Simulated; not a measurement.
## Run report: CClFInN, frequency calculation

- system: CClFInN, SMILES N#[C][In]([F])[Cl]
- method: PBE/def2-SVP, RKS, core potentials def2-SVP

The geometry was optimised with PBE/def2-SVP. Figures and captions count atoms from 1; the log counts them from 0 in places.

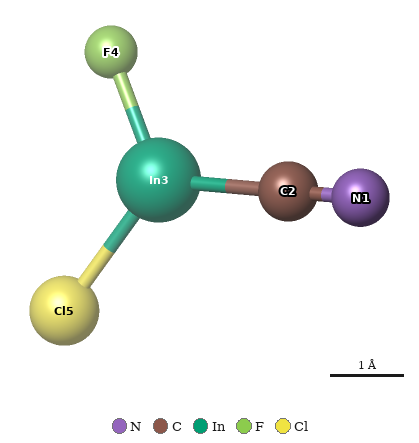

*The input geometry (ball-and-stick view, seen at a tilt; atoms are numbered from 1 in the order of the input). Sticks mark near contacts.*

**Results in brief**

- outcome: converged
- total energy: −842.397102 hartree
- basis functions: 86
- largest force: 0.001 eV/Å
- zero-point energy: 0.009999 hartree
- dipole moment: 1.29 D
- wavenumbers, lowest and highest: 71 and 2225 cm⁻¹
- hardware: 1 thread of Intel Xeon @ 2.50GHz (Skylake/Cascade Lake), 16 GiB of memory available, shared host
- wall time: 50 s
- peak memory: 0.14 GiB

**Input file**
```yaml
crystal:
  periodic: [false, false, false]
  atoms:
    - {symbol: "N", position_ang: [-1.414749, 1.478674, 1.674041]}
    - {symbol: C, position_ang: [-0.790391, 0.805867, 0.941563]}
    - {symbol: In, position_ang: [0.331225, -0.405161, -0.373755]}
    - {symbol: F, position_ang: [0.443716, -2.334593, -0.039285]}
    - {symbol: Cl, position_ang: [1.480199, 0.381513, -2.244065]}
basis:
  gaussian:
    orbitals: def2-SVP
hamiltonian:
  xc: pbe
phonons:
  temperatures: {t_min: 298.15, t_max: 298.15, t_step: 1}
```

Command:
```bash
dft run input.yaml --threads 1 --pin off --max-ram 3480MiB --events-out events.jsonl --progress --plain --runs-dir runs
```

**Log**
```
Functional definition: PBE
  name "PBE"
  parameter kappa = 0.804
  parameter beta = 0.06672455060314922
  exchange = pbe_x(kappa = kappa, mu = beta*pi^2/3)
  correlation = pbe_c(beta = beta)
989 factors; their error is unknown
mean field evaluation 1: about -22914.9345 eV, gradient 5.9e1 eV
mean field evaluation 2: about -22813.9090 eV, gradient 2.1e2 eV
mean field evaluation 4: about -22921.4521 eV, gradient 2.5e1 eV
mean field evaluation 8: about -22922.8364 eV, gradient 1.4e-1 eV
mean field evaluation 16: about -22922.7929 eV, gradient 1.2e-4 eV
mean field -22922.79286994 eV, -842.3971003432 hartree, gradient 2.6e-5 eV, S^2 0.000000; 0 other end points of the search recorded, 0 dependent functions left out
the calculation of the forces begins
reference -22922.79291578 eV, -842.3971020280 hartree; 30, 30 occupied and 56, 56 virtual orbitals, 989 factors
these checks for a lower state are left out or cut short: stability, starts, cluster_reference, orbital_swaps, neighbouring_geometries, increment
989 factors; their error is unknown
mean field -22922.79276784 eV, -842.3970965910 hartree, gradient 1.5e-6 eV, S^2 0.000000; 0 other end points of the search recorded, 0 dependent functions left out
[... from here on the field's lines of each further geometry are left out, up to the last ...]
the calculation of the forces begins
reference -22922.79288529 eV, -842.3971009073 hartree; 30, 30 occupied and 56, 56 virtual orbitals, 989 factors
these checks for a lower state are left out or cut short: stability, starts, cluster_reference, orbital_swaps, neighbouring_geometries, increment
989 factors; their error is unknown
mean field -22922.79284273 eV, -842.3970993433 hartree, gradient 1.4e-6 eV, S^2 0.000000; 0 other end points of the search recorded, 0 dependent functions left out
the calculation of the forces begins
reference -22922.79288857 eV, -842.3971010279 hartree; 30, 30 occupied and 56, 56 virtual orbitals, 989 factors
Total energy: -22922.79291578 eV, -842.3971020280 hartree
Atom 0 at    -1.414749     1.478674     1.674041 Å, force    -0.000275    -0.000765     0.000628 eV/Å
Atom 1 at    -0.790391     0.805867     0.941563 Å, force    -0.000120     0.001190    -0.000194 eV/Å
Atom 2 at     0.331225    -0.405161    -0.373755 Å, force    -0.000065    -0.000095     0.000171 eV/Å
Atom 3 at     0.443716    -2.334593    -0.039285 Å, force    -0.000009    -0.000096     0.000026 eV/Å
Atom 4 at     1.480199     0.381513    -2.244065 Å, force     0.000469    -0.000234    -0.000632 eV/Å
Dipole moment:     0.152692    -0.006473    -0.219923 e Å
Vibrations: 70.82 95.96 117.14 243.03 259.24 360.29 412.64 604.98 2224.79 cm⁻¹, zero-point energy 0.272077 eV
```

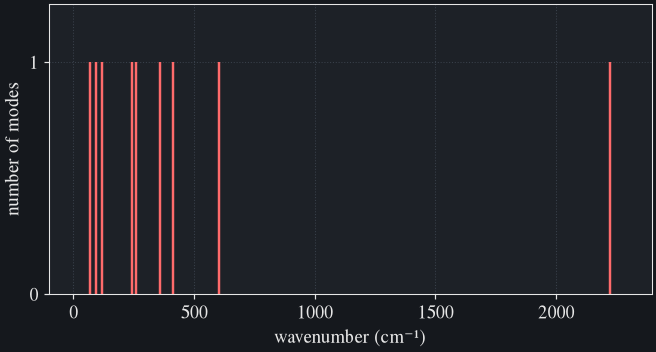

*Harmonic vibrational wavenumbers from the force constants; neighbouring modes closer than 10 cm⁻¹ are counted in one stick.*

9 modes from 71 to 2225 cm⁻¹, none imaginary.

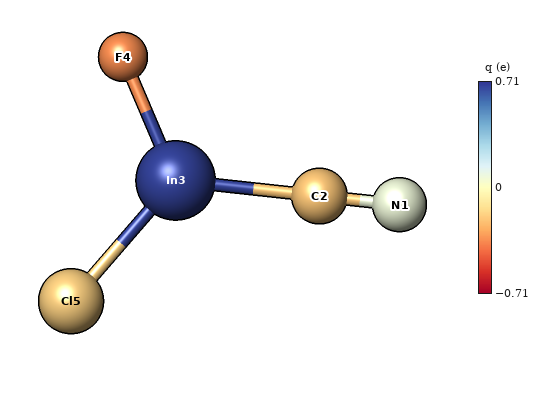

*Mulliken charges, as the colour of each atom (ball-and-stick view, seen on its broad side; atoms are numbered from 1 in the order of the input; Mulliken charges depend strongly on the basis).*

By element: N +0.07, C −0.21, In +0.67, F −0.35 and Cl −0.18 e.
